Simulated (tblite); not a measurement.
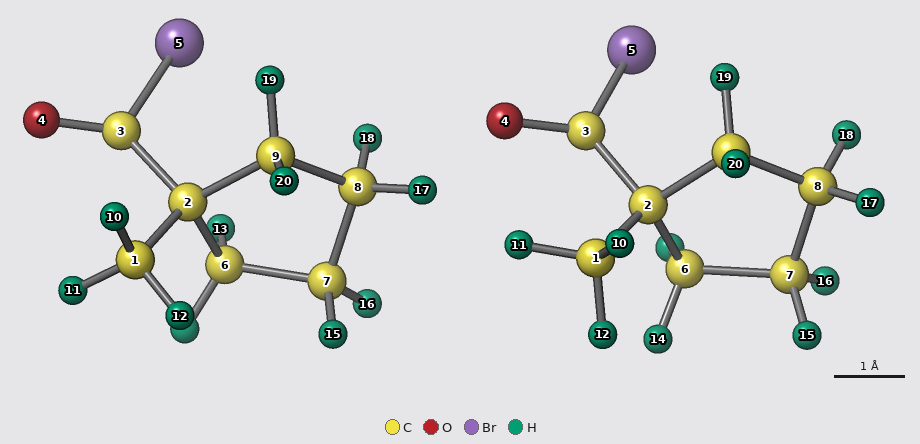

Two geometries of C7H11BrO, drawn at one scale. One is the start of a relaxation, the other its converged end. A ball-and-stick model, seen at a tilt.

These are results of GFN2-xTB geometry optimisation, gas phase (tblite 0.8.0), not measurements. 

Which of the two is the end point?

Answer. The left one is the relaxed one. After 67 geometry steps the energy has fallen by 21.2 kcal/mol. The atom that moves furthest after the best rigid fit is H12 (0.84 Å). By element the largest moves are H 0.84 Å, Br 0.19 Å, O 0.14 Å, C 0.13 Å. Among the contacts that change: C3–Br5 1.905 → 1.983 Å, C2–C6 1.477 → 1.547 Å, C3–O4 1.242 → 1.179 Å, C8–C9 1.493 → 1.530 Å. Among the angles between lasting bonds that change: C2–C3–O4 122.0° → 129.6°, C7–C6–H14 105.5° → 113.0°, C3–C2–C9 104.9° → 111.4°. Groups turn about C1–C2 by about 45°, C7–C8 by about 20°, C8–C9 by about 20°. The run took 0.95 s on 1 thread of Arm Neoverse N1, on a shared host.
